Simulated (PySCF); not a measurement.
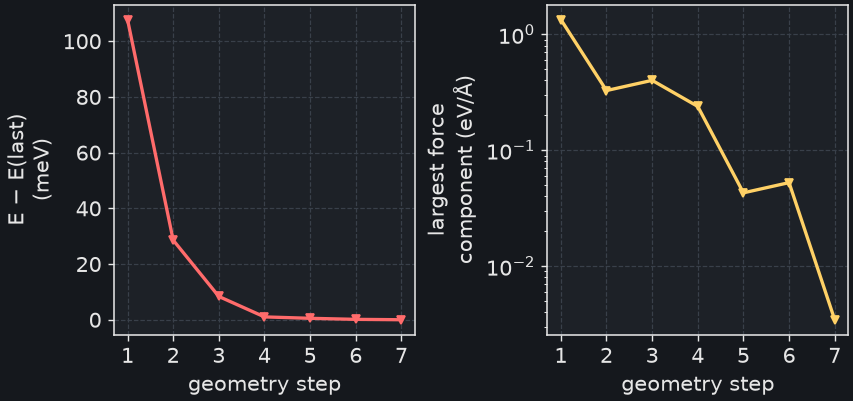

History of a geometry optimisation. IrS3- molecule (charge −1); RKS-based PBE0, Ir def2-SVPD with ECP60, S def2-SVPD; non-relativistic Hamiltonian with scalar-relativistic core potentials; density fitting in PySCF. The start has point group C2v.

The optimisation met its thresholds at geometry 7, counting the start as the first. The energy fell by about 110 meV from the first step to the last. The largest force component goes from about 1.3 eV/Å at the start to 3 × 10⁻³ eV/Å at the end.

Cost: the PySCF run behind this (4 atoms in its input) took 15 s of wall time on 4 threads (processor not recorded).
